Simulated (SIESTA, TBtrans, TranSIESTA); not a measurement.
**Transport through Na chain with one C atom in line (relaxed at zero bias, lead layers held)**

Which level of theory is enough for the transmission of Na chain with one C atom in line (relaxed at zero bias, lead layers held)? The current runs along the third cell vector; the first and last atoms are layers of the leads.

Calculated with SIESTA 5.4.2, TranSIESTA 5.4.2 and TBtrans 5.4.2; PBE, numerical atomic orbitals (DZP), PseudoDojo norm-conserving files converted to PSML; other levels are named step by step, in the first sound run; inputs show where later runs differ.

## Step 1: The starting structure

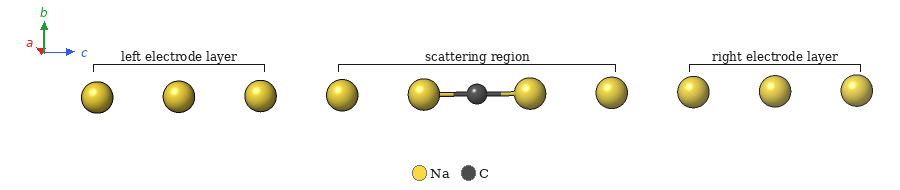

The cell as given, from the side, with the c axis across the page (sodium yellow, carbon dark grey).

The cell holds 11 atoms: 10 Na and 1 C. Its edges and angles: a = 9.000 Å, b = 9.000 Å, c = 33.988 Å, α = 90.0°, β = 90.0°, γ = 90.0°. Regions: left electrode layer, 3 atoms (3 Na); scattering region, 5 atoms (4 Na and 1 C); right electrode layer, 3 atoms (3 Na). Vacuum lies along a and b. The structure's axis is c.

## Step 2: Relaxing the channel

Contact distances set the coupling to the leads, so they are relaxed before any transport step; the lead layers are held so that they stay copies of the electrode cell.

The input, RELAX.fdf:

```
SystemLabel RELAX
NumberOfAtoms 11
NumberOfSpecies 2
%block ChemicalSpeciesLabel
  1 11 Na
  2 6 C
%endblock ChemicalSpeciesLabel
LatticeConstant 1.0 Ang
%block LatticeVectors
  9.000000 0.000000 0.000000
  0.000000 9.000000 0.000000
  0.000000 0.000000 33.988400
%endblock LatticeVectors
AtomicCoordinatesFormat Ang
%block AtomicCoordinatesAndAtomicSpecies
  4.500000 4.500000 1.650000 1
  4.500000 4.500000 4.950000 1
  4.500000 4.500000 8.250000 1
  4.500000 4.500000 11.550000 1
  4.500000 4.500000 14.850000 1
  4.500000 4.500000 16.994200 2
  4.500000 4.500000 19.138400 1
  4.500000 4.500000 22.438400 1
  4.500000 4.500000 25.738400 1
  4.500000 4.500000 29.038400 1
  4.500000 4.500000 32.338400 1
%endblock AtomicCoordinatesAndAtomicSpecies
XC.Functional GGA
XC.Authors PBE
PAO.BasisSize DZP
PAO.EnergyShift 0.01 Ry
PAO.SplitNorm 0.15
Mesh.Cutoff 300 Ry
ElectronicTemperature 800 K
Spin non-polarized
MaxSCFIterations 100
SCF.MustConverge false
SCF.DM.Tolerance 0.0002
SCF.H.Tolerance 0.002 eV
SCF.Mixer.Method Pulay
SCF.Mixer.Weight 0.1
SCF.Mixer.History 10
WriteMullikenPop 1
%block kgrid.MonkhorstPack
  1 0 0 0.0
  0 1 0 0.0
  0 0 3 0.0
%endblock kgrid.MonkhorstPack
MD.TypeOfRun Broyden
MD.Steps 40
MD.MaxForceTol 0.05 eV/Ang
MD.MaxDispl 0.15 Ang
Geometry.Must.Converge false
WriteForces true
WriteMDXmol true
%block Geometry.Constraints
  atom [1 -- 3]
  atom [9 -- 11]
%endblock Geometry.Constraints
```

On the command line:

```bash
> OMP_NUM_THREADS=1 mpirun -n 4 siesta RELAX.fdf > relax.out
```

What it wrote:

```text
[set-up: chosen lines alone; mixer, timer, moment and ruler lines and repeats of a warning are left out throughout]
                           *  WELCOME TO SIESTA  *
reinit: Reading from file RELAX.fdf
reinit: System Label: RELAX
Semicore shell(s) with  8 electrons included in the valence for Na
%block PAO.Basis                 # Define Basis set
# WARNING: This information might be incomplete!
Na                    4                    # Species label, number of l-shells
 n=2   0   1                         # n, l, Nzeta
   2.609
   1.000
 n=3   0   2                         # n, l, Nzeta
   8.808      6.635
   1.000      1.000
 n=2   1   1                         # n, l, Nzeta
   3.003
   1.000
 n=3   1   1                         # n, l, Nzeta
   8.808
   1.000
C                     2                    # Species label, number of l-shells
 n=2   0   2                         # n, l, Nzeta
   4.484      3.048
   1.000      1.000
 n=2   1   2 P   1                   # n, l, Nzeta, Polarization, NzetaPol
   5.436      3.692
   1.000      1.000
%endblock PAO.Basis
siesta: System type = bulk
initatomlists: Number of atoms, orbitals, and projectors:     11   103    88
redata: Spin configuration                          = none
redata: Mesh Cutoff                                 =   300.0000 Ry
redata: Max. number of SCF Iter                     =      100
Total number of electrons:    94.000000
siesta: k-grid: Number of k-points = 2
  [ 1 -- 3 ]
  [ 9 -- 11 ]
                        Begin Broyden opt. move =      0
Attempting to read DM from file... Failed...
InitMesh: MESH = 96 x 96 x 360 = 3317760
InitMesh: Mesh cutoff (required, used) =   300.000   310.060 Ry
[...]
iscf     Eharris(eV)        E_KS(eV)     FreeEng(eV)     dDmax    Ef(eV) dHmax(eV)
   scf:    1   -12391.800547   -12518.520100   -12518.642207  1.195182 -3.024745 50.487775
   scf:    2   -12193.334285   -12494.669530   -12494.757811  1.861600 -2.179449 51.341567
   scf:    3   -12434.630793   -12558.545814   -12558.767449  1.690958 -3.015435 28.557419
   scf:    4   -12308.926922   -12514.313958   -12514.371522  1.691034 -2.209802 48.854799
   scf:    5   -12576.728231   -12548.524395   -12548.606735  0.528341 -2.343125 34.223019
   scf:    6   -12330.003863   -12525.172240   -12525.298589  1.955550 -3.060272 46.202090
   scf:    7   -12582.737898   -12581.109966   -12581.389611  1.097481 -2.758606  1.155563
   scf:    8   -12580.304083   -12580.967552   -12581.247422  0.084552 -2.744944  1.526297
   scf:    9   -12515.893048   -12559.634112   -12559.843110  0.944688 -3.037937 27.565040
   scf:   10   -12587.448275   -12578.448656   -12578.733010  0.629961 -2.877953  9.456400
   scf:   11   -12582.148504   -12581.027996   -12581.310959  0.206047 -2.808832  2.562654
   scf:   12   -12581.201528   -12581.224452   -12581.506388  0.079409 -2.778749  0.347027
[... 569 or more further cycles, with the geometry moves between them ...]
   scf:    3   -12627.476021   -12574.349733   -12574.632329  0.640382 -2.957197 15.711098
   scf:    4   -12580.666842   -12581.391671   -12581.669149  0.512376 -2.777502  0.947833
   scf:    5   -12581.242986   -12581.378862   -12581.657676  0.066153 -2.798539  1.164035
   scf:    6   -12581.397590   -12581.415928   -12581.694136  0.043242 -2.782943  0.252943
   scf:    7   -12581.360262   -12581.394364   -12581.672100  0.018597 -2.774517  0.908777
   scf:    8   -12581.350677   -12581.405953   -12581.684706  0.047561 -2.789977  0.633241
   scf:    9   -12581.328275   -12581.397680   -12581.675515  0.045357 -2.773992  0.851869
   scf:   10   -12581.411549   -12581.417241   -12581.695742  0.029467 -2.783759  0.101982
   scf:   11   -12581.417226   -12581.417234   -12581.695739  0.000032 -2.783764  0.102520
   scf:   12   -12581.417691   -12581.417543   -12581.696018  0.002434 -2.782992  0.026320
   scf:   13   -12581.417585   -12581.417571   -12581.696037  0.000762 -2.782784  0.003418
   scf:   14   -12581.417588   -12581.417580   -12581.696038  0.000060 -2.782777  0.000995
SCF Convergence by DM+H criterion
max |DM_out - DM_in|         :     0.0000598512
max |H_out - H_in|      (eV) :     0.0009949089
SCF cycle converged after 14 iterations
[...]
siesta: E_KS(eV) =           -12581.4176
[...]
Max    0.019280    constrained
[...]
outcoor: Relaxed atomic coordinates (Ang):
[...]
siesta: Final energy (eV):
siesta:  Band Struct. =   -2829.139858
siesta:       Kinetic =    7698.373036
siesta:       Hartree =    8964.385695
siesta:         Edftu =       0.000000
siesta:       Eso     =       0.000000
siesta:    Ext. field =       0.000000
siesta:         Exch. =   -1817.578453
siesta:         Corr. =    -101.512552
siesta:     Bulk bias =       0.000000
siesta:   Exch.-corr. =   -1919.091005
siesta:  Ion-electron =  -25978.478160
siesta:       Ion-ion =   -1346.607144
siesta:       Ekinion =       0.000000
siesta: D3 dispersion =       0.000000
siesta:         Total =  -12581.417580
siesta:         Fermi =      -2.782777
siesta: Atomic forces (eV/Ang):
siesta:      1    0.000000    0.000000    0.025574
siesta:      2   -0.000000   -0.000000   -0.057064
siesta:      3    0.000000    0.000000   -0.088438
siesta:      4   -0.000000   -0.000000   -0.002386
siesta:      5    0.000000    0.000000    0.019266
siesta:      6   -0.000000    0.000000    0.000016
siesta:      7   -0.000000   -0.000000   -0.019280
siesta:      8    0.000000   -0.000000    0.002387
siesta:      9    0.000000   -0.000000    0.088439
siesta:     10   -0.000000    0.000000    0.057064
siesta:     11    0.000000   -0.000000   -0.025574
siesta: ----------------------------------------
siesta:    Tot    0.000000   -0.000000    0.000004
[...]
WARNING: BASIS_ENTHALPY and BASIS_HARRIS_ENTHALPY files are deprecated. They will be removed in future releases.
[...]
Mulliken Atomic Populations:
Atom #   charge [q] valence [e]  Species
     1     0.002903    8.997097  Na
     2    -0.009854    9.009854  Na
     3     0.017497    8.982503  Na
     4    -0.024020    9.024020  Na
     5     0.166128    8.833872  Na
     6    -0.305308    4.305308  C
     7     0.166128    8.833872  Na
     8    -0.024020    9.024020  Na
     9     0.017498    8.982502  Na
    10    -0.009854    9.009854  Na
    11     0.002903    8.997097  Na
--------------------
 Total     0.000000
[...]
Job completed
Job completed
```

Run time: 16 min. Hardware: 4 MPI ranks of Arm Neoverse V1, shared host; peak memory 1.3 GiB.

Step by step (22 of 29):

| step | energy less that of the first step (eV) |
| --- | --- |
| 1 | 0.0000 |
| 2 | -0.0445 |
| 4 | 0.0118 |
| 5 | 1.5309 |
| 6 | 5.7040 |
| 8 | -0.1637 |
| 9 | -0.0551 |
| 10 | 0.4436 |
| 12 | 1.3643 |
| 13 | 0.1413 |
| 14 | -0.1309 |
| 16 | 2.2705 |
| 17 | 5.1644 |
| 18 | -0.0442 |
| 20 | 2.4579 |
| 21 | -0.1767 |
| 22 | -0.1186 |
| 24 | -0.0532 |
| 25 | -0.1681 |
| 26 | -0.0941 |
| 28 | -0.1594 |
| 29 | -0.1384 |

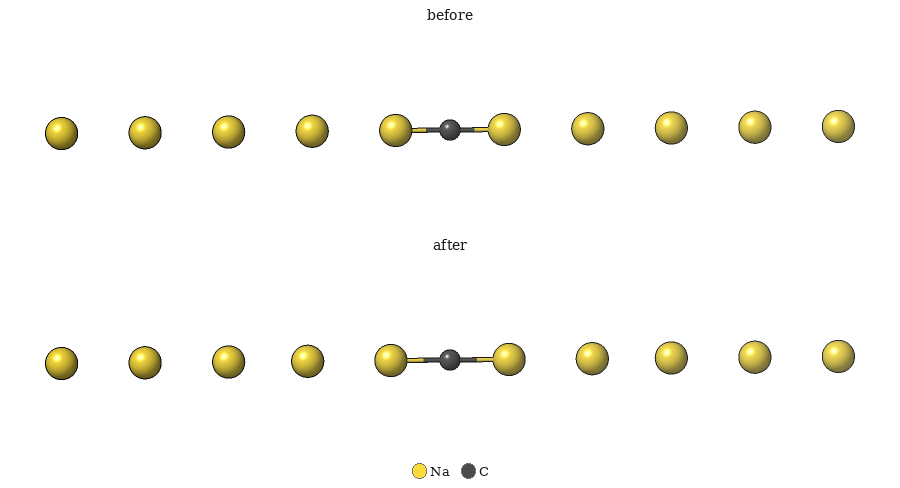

Before and after, at one scale.

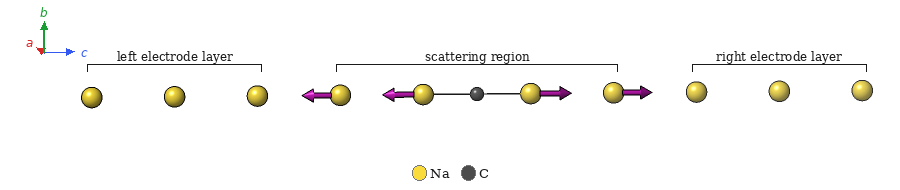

Displacements in the relaxation, exaggerated; the longest in the cell stands for 0.19 Å.

The atoms that moved most (Å):

| atom | dx | dy | dz | length |
| --- | --- | --- | --- | --- |
| Na5 | 0.000 | 0.000 | -0.191 | 0.191 |
| Na7 | 0.000 | 0.000 | 0.191 | 0.191 |
| Na8 | 0.000 | 0.000 | 0.177 | 0.177 |
| Na4 | 0.000 | 0.000 | -0.177 | 0.177 |

Final coordinates:

```xyz
11
Lattice="9.0000 0.0000 0.0000 0.0000 9.0000 0.0000 0.0000 0.0000 33.9884" Properties=species:S:1:pos:R:3
Na    4.5000    4.5000    1.6500
Na    4.5000    4.5000    4.9500
Na    4.5000    4.5000    8.2500
Na    4.5000    4.5000   11.3725
Na    4.5000    4.5000   14.6593
C     4.5000    4.5000   16.9942
Na    4.5000    4.5000   19.3291
Na    4.5000    4.5000   22.6159
Na    4.5000    4.5000   25.7384
Na    4.5000    4.5000   29.0384
Na    4.5000    4.5000   32.3384
```

Numbers from this step:

| Item | Value |
| --- | --- |
| free energy | -12581.6960 eV |
| Fermi energy | -2.783 eV |
| orbitals | 103 |
| largest force component on a free atom | 0.01928 eV/Å |
| geometry steps | 30 |

The path lists 29 of the run's 30 geometries; the energy of the last one is missing from the table. From the first geometry to the last the energy changes by -0.183 eV.

## Step 3: One principal layer of the lead

This step: PBE, numerical atomic orbitals (DZP), PseudoDojo norm-conserving files converted to PSML; periodic bulk run (SIESTA 5.4.2).

System of this step: principal layer of the lead. The cell holds 3 atoms: 3 Na. Cell: a = 9.000 Å, b = 9.000 Å, c = 9.900 Å, α = 90.0°, β = 90.0°, γ = 90.0°. Vacuum lies along a and b. The structure's axis is c.

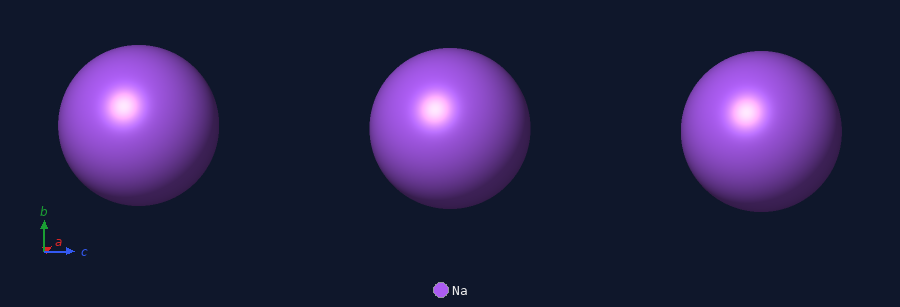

The cell of this step (sodium purple).

The half-infinite leads enter through self-energies, which come from the Hamiltonian of one bulk principal layer. This run also gives the lead's Fermi level, to which the junction is matched.

The input, ELEC.fdf:

```
SystemLabel ELEC
NumberOfAtoms 3
NumberOfSpecies 2
%block ChemicalSpeciesLabel
  1 11 Na
  2 6 C
%endblock ChemicalSpeciesLabel
LatticeConstant 1.0 Ang
%block LatticeVectors
  9.000000 0.000000 0.000000
  0.000000 9.000000 0.000000
  0.000000 0.000000 9.900000
%endblock LatticeVectors
AtomicCoordinatesFormat Ang
%block AtomicCoordinatesAndAtomicSpecies
  4.500000 4.500000 1.650000 1
  4.500000 4.500000 4.950000 1
  4.500000 4.500000 8.250000 1
%endblock AtomicCoordinatesAndAtomicSpecies
XC.Functional GGA
XC.Authors PBE
PAO.BasisSize DZP
PAO.EnergyShift 0.01 Ry
PAO.SplitNorm 0.15
Mesh.Cutoff 300 Ry
ElectronicTemperature 300 K
Spin non-polarized
MaxSCFIterations 200
SCF.MustConverge true
SCF.DM.Tolerance 0.0001
SCF.H.Tolerance 0.001 eV
SCF.Mixer.Method Pulay
SCF.Mixer.Weight 0.1
SCF.Mixer.History 10
WriteMullikenPop 1
%block kgrid.MonkhorstPack
  1 0 0 0.0
  0 1 0 0.0
  0 0 32 0.0
%endblock kgrid.MonkhorstPack
Diag.ParallelOverK true
TS.HS.Save true
TS.DE.Save true
```

On the command line:

```bash
> OMP_NUM_THREADS=1 mpirun -n 4 siesta ELEC.fdf > dzp.lead.out
```

What it wrote:

```text
[set-up: chosen lines alone; mixer, timer, moment and ruler lines and repeats of a warning are left out throughout]
                           *  WELCOME TO SIESTA  *
reinit: Reading from file ELEC.fdf
reinit: System Label: ELEC
Semicore shell(s) with  8 electrons included in the valence for Na
%block PAO.Basis                 # Define Basis set
# WARNING: This information might be incomplete!
Na                    4                    # Species label, number of l-shells
 n=2   0   1                         # n, l, Nzeta
   2.609
   1.000
 n=3   0   2                         # n, l, Nzeta
   8.808      6.635
   1.000      1.000
 n=2   1   1                         # n, l, Nzeta
   3.003
   1.000
 n=3   1   1                         # n, l, Nzeta
   8.808
   1.000
C                     2                    # Species label, number of l-shells
 n=2   0   2                         # n, l, Nzeta
   4.484      3.048
   1.000      1.000
 n=2   1   2 P   1                   # n, l, Nzeta, Polarization, NzetaPol
   5.436      3.692
   1.000      1.000
%endblock PAO.Basis
siesta: System type = bulk
initatomlists: Number of atoms, orbitals, and projectors:      3    27    24
redata: Spin configuration                          = none
redata: Mesh Cutoff                                 =   300.0000 Ry
redata: Max. number of SCF Iter                     =      200
Total number of electrons:    27.000000
siesta: k-grid: Number of k-points = 17
Attempting to read DM from file... Failed...
InitMesh: MESH = 96 x 96 x 108 = 995328
InitMesh: Mesh cutoff (required, used) =   300.000   314.456 Ry
[...]
iscf     Eharris(eV)        E_KS(eV)     FreeEng(eV)     dDmax    Ef(eV) dHmax(eV)
   scf:    1    -3729.005092    -3727.277869    -3727.281664  0.713724 -2.597943  1.650444
   scf:    2    -3727.288590    -3727.283252    -3727.287048  0.007532 -2.613472  1.454781
   scf:    3    -3727.318343    -3727.301919    -3727.305720  0.053809 -2.726284  0.022508
   scf:    4    -3727.301901    -3727.301917    -3727.305719  0.004687 -2.716001  0.076691
   scf:    5    -3727.301995    -3727.301958    -3727.305760  0.002156 -2.708538  0.012367
   scf:    6    -3727.301960    -3727.301959    -3727.305761  0.000336 -2.707179  0.000355
mix: Pulay -- inversion failed, > SVD [rank/size] 3 / 5
   scf:    7    -3727.301959    -3727.301959    -3727.305761  0.000011 -2.707225  0.000003
SCF Convergence by DM+H criterion
max |DM_out - DM_in|         :     0.0000106414
max |H_out - H_in|      (eV) :     0.0000029189
SCF cycle converged after 7 iterations
[...]
siesta: E_KS(eV) =            -3727.3020
[...]
Max    0.000000    constrained
[...]
siesta: Final energy (eV):
siesta:  Band Struct. =    -840.276769
siesta:       Kinetic =    2280.122836
siesta:       Hartree =    2623.360181
siesta:         Edftu =       0.000000
siesta:       Eso     =       0.000000
siesta:    Ext. field =       0.000000
siesta:         Exch. =    -530.458137
siesta:         Corr. =     -29.245828
siesta:     Bulk bias =       0.000000
siesta:   Exch.-corr. =    -559.703966
siesta:  Ion-electron =   -7640.954119
siesta:       Ion-ion =    -430.126892
siesta:       Ekinion =       0.000000
siesta: D3 dispersion =       0.000000
siesta:         Total =   -3727.301959
siesta:         Fermi =      -2.707225
[...]
WARNING: BASIS_ENTHALPY and BASIS_HARRIS_ENTHALPY files are deprecated. They will be removed in future releases.
[...]
Mulliken Atomic Populations:
Atom #   charge [q] valence [e]  Species
     1    -0.000000    9.000000  Na
     2    -0.000000    9.000000  Na
     3     0.000000    9.000000  Na
--------------------
 Total    -0.000000
[...]
Job completed
Job completed
```

Wall time 3.7 s (4 MPI ranks); peak memory 0.83 GiB.

Numbers from this step:

- free energy: -3727.3058 eV
- Fermi energy: -2.707 eV
- orbitals: 27
- largest coupling past the next principal layer: 0 eV

SIESTA lists orbital radii in bohr. The longest on the lead's atoms, 8.81 bohr, is 4.66 Å, so two such orbitals overlap up to 9.32 Å; the nearest atoms of layers two apart are 13.20 Å apart. The projectors of the pseudopotentials let the Hamiltonian reach a little farther than the overlap.

The open system couples each principal layer to its neighbours alone. The stored Hamiltonian has no element past the next layer.

[end of part 1 of 4]

[Logs are printed without paths, hosts, clocks, repeated set-up lines and the standing remarks that a program may print on its own settings, such as how far it seeks lower states.]

[Hosts, paths, dates, database ids (printed as entryN), source tags and the programs' standing remarks are cut or masked in the printed files.]

[The hand estimate by Mott's formula is printed only where it lies within 25 % of the full integral.]
